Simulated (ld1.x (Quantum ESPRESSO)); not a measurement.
# Pseudopotential generation: Fm (part 2 of 2)

The same run, continued: fermium (Fm, Z = 100), core [Rn], reference valence 5f12 6d0 7s1 7p0 (an ion of charge +1), valence charge 14. Method: PAW potential, PBE, fully relativistic, made with ld1.x (Quantum ESPRESSO) 7.5.

## Output, continued
```
     --------------------------- All-electron run ----------------------------

     Fm
     dirac relativistic calculation

     atomic number is100.00
     dft = SLA  PW   PBX  PBC   lsd =0 sic =0 latt =0  beta=0.20 tr2=1.0E-14
     Exchange-correlation=  SLA  PW   PBX  PBC
                           (   1   4   3   4   0   0   0)
     mesh =1297 r(mesh) =  98.97129 a.u. xmin = -7.00 dx = 0.01250
     1 Ry =  13.60569312 eV, c = 137.03599908

     n l j   nl                  e(Ry)          e(Ha)          e(eV)
     Spin orbit split results
     1 0 0.5 1S 1( 2.00)    -10479.0004     -5239.5002   -142574.0641
     2 0 0.5 2S 1( 2.00)     -2022.0956     -1011.0478    -27512.0122
     2 1 0.5 2P 1( 2.00)     -1953.5991      -976.7996    -26580.0702
     2 1 1.5 2P 1( 4.00)     -1523.1608      -761.5804    -20723.6582
     3 0 0.5 3S 1( 2.00)      -523.7942      -261.8971     -7126.5837
     3 1 0.5 3P 1( 2.00)      -492.9178      -246.4589     -6706.4877
     3 1 1.5 3P 1( 4.00)      -391.5617      -195.7808     -5327.4682
     4 0 0.5 4S 1( 2.00)      -139.9433       -69.9717     -1904.0262
     4 1 0.5 4P 1( 2.00)      -125.7474       -62.8737     -1710.8811
     4 1 1.5 4P 1( 4.00)       -98.2326       -49.1163     -1336.5231
     3 2 1.5 3D 1( 4.00)      -344.8590      -172.4295     -4692.0459
     3 2 2.5 3D 1( 6.00)      -325.4273      -162.7137     -4427.6640
     5 0 0.5 5S 1( 2.00)       -32.4545       -16.2272      -441.5653
     5 1 0.5 5P 1( 2.00)       -26.6252       -13.3126      -362.2541
     5 1 1.5 5P 1( 4.00)       -19.5048        -9.7524      -265.3758
     4 2 1.5 4D 1( 4.00)       -76.3528       -38.1764     -1038.8325
     4 2 2.5 4D 1( 6.00)       -71.4790       -35.7395      -972.5207
     6 0 0.5 6S 1( 2.00)        -4.8910        -2.4455       -66.5459
     5 2 1.5 5D 1( 4.00)       -11.1088        -5.5544      -151.1432
     5 2 2.5 5D 1( 6.00)       -10.0587        -5.0294      -136.8562
     4 3 2.5 4F 1( 6.00)       -42.6471       -21.3236      -580.2434
     4 3 3.5 4F 1( 8.00)       -41.2935       -20.6468      -561.8268
     6 1 0.5 6P 1( 2.00)        -3.1730        -1.5865       -43.1703
     6 1 1.5 6P 1( 4.00)        -2.0958        -1.0479       -28.5148
     5 3 2.5 5F 1( 5.14)        -0.9352        -0.4676       -12.7240
     5 3 3.5 5F 1( 6.86)        -0.7912        -0.3956       -10.7646
     6 2 1.5 6D 1( 0.00)        -0.4872        -0.2436        -6.6291
     6 2 2.5 6D 1( 0.00)        -0.4426        -0.2213        -6.0220
     7 0 0.5 7S 1( 1.00)        -0.7045        -0.3523        -9.5852
     7 1 0.5 7P 1( 0.00)        -0.4421        -0.2211        -6.0157
     7 1 1.5 7P 1( 0.00)        -0.3602        -0.1801        -4.9006
     Averaged results
     1 0     1S 1( 2.00)    -10479.0004     -5239.5002   -142574.0641
     2 0     2S 1( 2.00)     -2022.0956     -1011.0478    -27512.0122
     2 1     2P 1( 6.00)     -1666.6402      -833.3201    -22675.7955
     3 0     3S 1( 2.00)      -523.7942      -261.8971     -7126.5837
     3 1     3P 1( 6.00)      -425.3470      -212.6735     -5787.1414
     4 0     4S 1( 2.00)      -139.9433       -69.9717     -1904.0262
     4 1     4P 1( 6.00)      -107.4042       -53.7021     -1461.3091
     3 2     3D 1(10.00)      -333.2000      -166.6000     -4533.4168
     5 0     5S 1( 2.00)       -32.4545       -16.2272      -441.5653
     5 1     5P 1( 6.00)       -21.8782       -10.9391      -297.6685
     4 2     4D 1(10.00)       -73.4285       -36.7142      -999.0454
     6 0     6S 1( 2.00)        -4.8910        -2.4455       -66.5459
     5 2     5D 1(10.00)       -10.4788        -5.2394      -142.5710
     4 3     4F 1(14.00)       -41.8736       -20.9368      -569.7197
     6 1     6P 1( 6.00)        -2.4549        -1.2274       -33.4000
     5 3     5F 1(12.00)        -0.8529        -0.4265       -11.6043
     6 2     6D 1( 0.00)        -0.4605        -0.2302        -6.2648
     7 0     7S 1( 1.00)        -0.7045        -0.3523        -9.5852
     7 1     7P 1( 0.00)        -0.3875        -0.1938        -5.2723

     final scf error:  8.3E-15 reached in  33 iterations

     Etot =  -69845.913340 Ry,  -34922.956670 Ha, -950302.062802 eV

     Ekin =   90596.772474 Ry,   45298.386237 Ha, 1232631.884221 eV
     Encl = -184997.616980 Ry,  -92498.808490 Ha,-2517020.805115 eV
     Eh   =   25677.898006 Ry,   12838.949003 Ha,  349365.600310 eV
     Exc  =   -1122.966840 Ry,    -561.483420 Ha,  -15278.742218 eV

     normalization and overlap integrals

     s(1S/1S) =  1.000000  <r> =   0.0120  <r2> =    0.0002  r(max) =   0.0069
     s(2S/2S) =  1.000000  <r> =   0.0494  <r2> =    0.0030  r(max) =   0.0421
     s(2P/2P) =  1.000000  <r> =   0.0395  <r2> =    0.0020  r(max) =   0.0300
     s(2P/2P) =  1.000000  <r> =   0.0509  <r2> =    0.0032  r(max) =   0.0396
     s(3S/3S) =  1.000000  <r> =   0.1292  <r2> =    0.0193  r(max) =   0.1203
     s(3P/3P) =  1.000000  <r> =   0.1208  <r2> =    0.0172  r(max) =   0.1116
     s(3P/3P) =  1.000000  <r> =   0.1412  <r2> =    0.0232  r(max) =   0.1313
     s(4S/4S) =  1.000000  <r> =   0.2788  <r2> =    0.0879  r(max) =   0.2678
     s(4P/4P) =  1.000000  <r> =   0.2759  <r2> =    0.0869  r(max) =   0.2611
     s(4P/4P) =  1.000000  <r> =   0.3148  <r2> =    0.1126  r(max) =   0.2996
     s(3D/3D) =  1.000000  <r> =   0.1211  <r2> =    0.0172  r(max) =   0.0997
     s(3D/3D) =  1.000000  <r> =   0.1270  <r2> =    0.0188  r(max) =   0.1049
     s(5S/5S) =  1.000000  <r> =   0.5668  <r2> =    0.3594  r(max) =   0.5460
     s(5P/5P) =  1.000000  <r> =   0.5842  <r2> =    0.3836  r(max) =   0.5528
     s(5P/5P) =  1.000000  <r> =   0.6659  <r2> =    0.4980  r(max) =   0.6265
     s(4D/4D) =  1.000000  <r> =   0.3084  <r2> =    0.1096  r(max) =   0.2850
     s(4D/4D) =  1.000000  <r> =   0.3195  <r2> =    0.1174  r(max) =   0.2959
     s(6S/6S) =  1.000000  <r> =   1.2541  <r2> =    1.7602  r(max) =   1.1415
     s(5D/5D) =  1.000000  <r> =   0.7282  <r2> =    0.6025  r(max) =   0.6669
     s(5D/5D) =  1.000000  <r> =   0.7562  <r2> =    0.6498  r(max) =   0.6923
     s(4F/4F) =  1.000000  <r> =   0.3022  <r2> =    0.1062  r(max) =   0.2484
     s(4F/4F) =  1.000000  <r> =   0.3075  <r2> =    0.1098  r(max) =   0.2515
     s(6P/6P) =  1.000000  <r> =   1.4016  <r2> =    2.2159  r(max) =   1.2459
     s(6P/6P) =  1.000000  <r> =   1.6891  <r2> =    3.2296  r(max) =   1.4657
     s(5F/5F) =  1.000000  <r> =   1.0982  <r2> =    1.5002  r(max) =   0.8145
     s(5F/5F) =  1.000000  <r> =   1.1446  <r2> =    1.6484  r(max) =   0.8351
     s(6D/6D) =  1.000000  <r> =   2.9164  <r2> =   10.1878  r(max) =   2.1326
     s(6D/6D) =  1.000000  <r> =   3.1434  <r2> =   11.8264  r(max) =   2.2987
     s(7S/7S) =  1.000000  <r> =   3.4949  <r2> =   13.7427  r(max) =   3.0263
     s(7P/7P) =  1.000000  <r> =   4.3969  <r2> =   21.8206  r(max) =   3.7428
     s(7P/7P) =  1.000000  <r> =   5.1419  <r2> =   29.6873  r(max) =   4.5147

     ------------------------ End of All-electron run ------------------------

     Computing logarithmic derivative in   4.11072

       Warning: n=1, l=0 expected 0 nodes, found 1
       Setting wfc to zero for this iteration
       (This warning will only be printed once per wavefunction)

       Zero norm: self consistency problem; state:  5 (l=  0, j=0.5)
       Zero norm: self consistency problem; state:  5 (l=  0, j=0.5)
       Zero norm: self consistency problem; state:  5 (l=  0, j=0.5)

       Warning: n=4, l=3 expected 0 nodes, found 1
       Setting wfc to zero for this iteration
       (This warning will only be printed once per wavefunction)

       Zero norm: self consistency problem; state:  1 (l=  3, j=2.5)
       Zero norm: self consistency problem; state:  2 (l=  3, j=3.5)
       Zero norm: self consistency problem; state:  5 (l=  0, j=0.5)
       Zero norm: self consistency problem; state:  5 (l=  0, j=0.5)
       Zero norm: self consistency problem; state:  1 (l=  3, j=2.5)
       Zero norm: self consistency problem; state:  2 (l=  3, j=3.5)
       Zero norm: self consistency problem; state:  5 (l=  0, j=0.5)
       Zero norm: self consistency problem; state:  1 (l=  3, j=2.5)
       Zero norm: self consistency problem; state:  2 (l=  3, j=3.5)

 %%%%%%%%%%%%%%%%%%%%%%%%%%%%%%%%%%%%%%%%%%%%%%%%%%%%%%%%%%%%%%%%%%%%%%%%%%%%%%
     Error in routine new_paw_hamiltonian (1):
     negative rho
 %%%%%%%%%%%%%%%%%%%%%%%%%%%%%%%%%%%%%%%%%%%%%%%%%%%%%%%%%%%%%%%%%%%%%%%%%%%%%%

     stopping ...
```

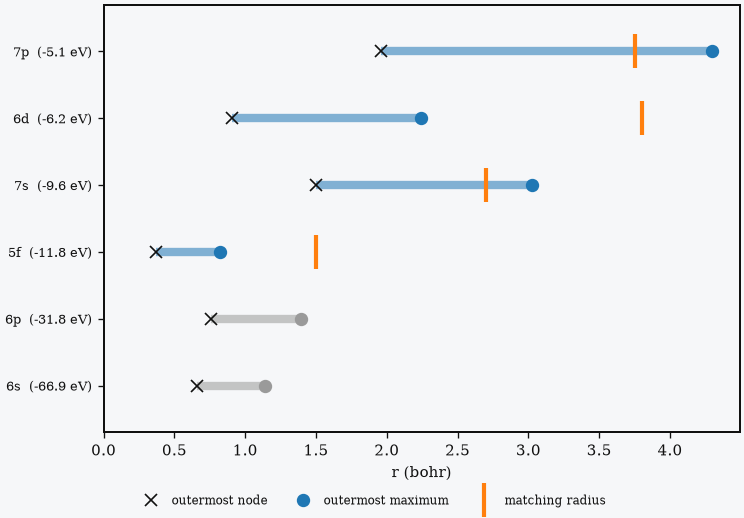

Fig. 1: Outer shells of the all-electron reference atom: each bar runs from the outermost node (or the nucleus) to the outermost maximum of u(r); the tick is the radius chosen for the pseudo-wave. Shells without a tick have no pseudo-wave of their own. Levels, nodes and maxima are from ld1.x, scalar-relativistic.

- Radii against the shells: 5f: 1.50 bohr, outside the maximum; 7s: 2.70 bohr, between node and maximum; 6d: 3.80 bohr, outside the maximum; 7p: 3.75 bohr, between node and maximum.

## What the run reported

- outcome: ended with an error
- hardware: 1 CPU thread, shared host
- wall time: 2.1 s

## Diagnosis

The generator stopped with the message “new_paw_hamiltonian: negative rho”. In words: the spherical valence density built from the smooth waves and the augmentation charge turned negative at some radius.
